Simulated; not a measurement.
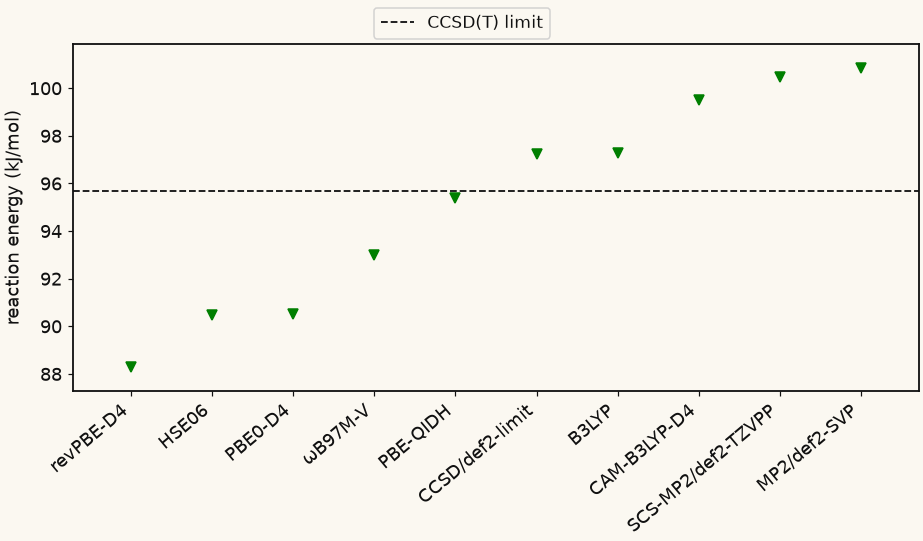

Electronic reaction energy of CH₆AlNOS (C[NH][Al]([OH])[SH]) + C₂H₆ (CC) → C₂H₇AlOS (C[CH2][Al]([OH])[SH]) + CH₅N (CN) (SMILES in brackets) at several levels (functionals in def2-TZVPP unless a basis is named), isolated molecules at PBE0-D4 triple-zeta geometries, minima by their frequencies, no zero-point or thermal terms. The line is frozen-core CCSD(T) at the basis limit (MP2 extrapolated from triple and quadruple zeta, plus CCSD(T) less MP2 in a smaller set). PBE-QIDH holds a correlation term that converges slowly with the basis, so part of the distance to the limit is basis error. No dispersion term is added to HSE06, PBE-QIDH and B3LYP. The distance of SCS-MP2/def2-TZVPP and MP2/def2-SVP to the limit includes basis error.

**Which level comes closest to the line (CCSD(T) limit), and which misses most?**

Closest PBE-QIDH (95.4 kJ/mol), against 95.7 kJ/mol; farthest revPBE-D4 (88.3 kJ/mol).

**What do zero-point energy and temperature add?**

Zero-point change 0.0 kJ/mol; at 298.15 K and 1 bar the CCSD(T) limit plus thermal terms gives an enthalpy of reaction of 95.4 and a free energy of 90.9 kJ/mol (harmonic PBE0-D4 modes, ideal gas).

Caveats: one conformer of each flexible molecule.
